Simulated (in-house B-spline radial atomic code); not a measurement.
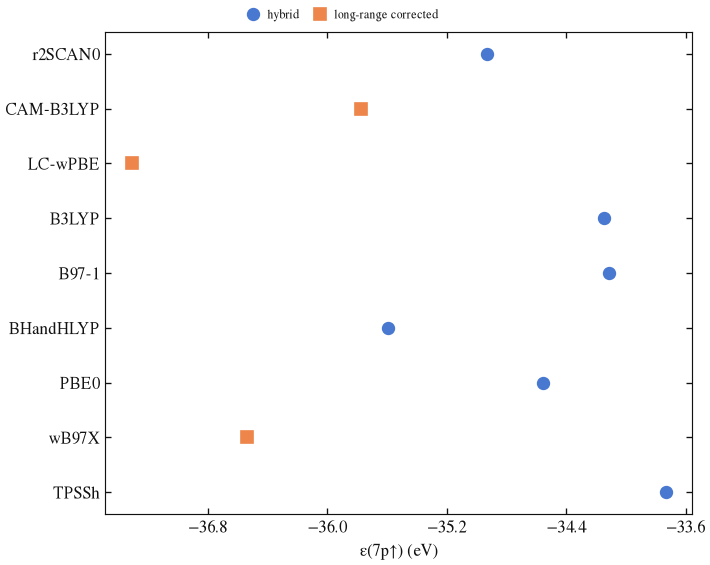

The Og³⁺ ion in the configuration [Rn] 5f14 6d10 7s2 7p3 (high spin). All runs are scalar-relativistic, spin-polarised and spherical, computed with an in-house B-spline radial code (spin-free X2C). The plot shows the eigenvalue (eV) of the 7p up orbital by 9 methods.

Question: How much do the methods differ, and in which order?

Answer: The deepest is LC-wPBE (−37.31) and the shallowest TPSSh (−33.73), a spread of 3.57 eV. In order (eV): LC-wPBE (−37.31), wB97X (−36.54), CAM-B3LYP (−35.77), BHandHLYP (−35.59), r2SCAN0 (−34.93), PBE0 (−34.55), B3LYP (−34.15), B97-1 (−34.11), TPSSh (−33.73).

Run times: 9 timed runs behind this took 0.55 to 5.6 s of wall time each (median 0.72 s), on one thread (processor not recorded).
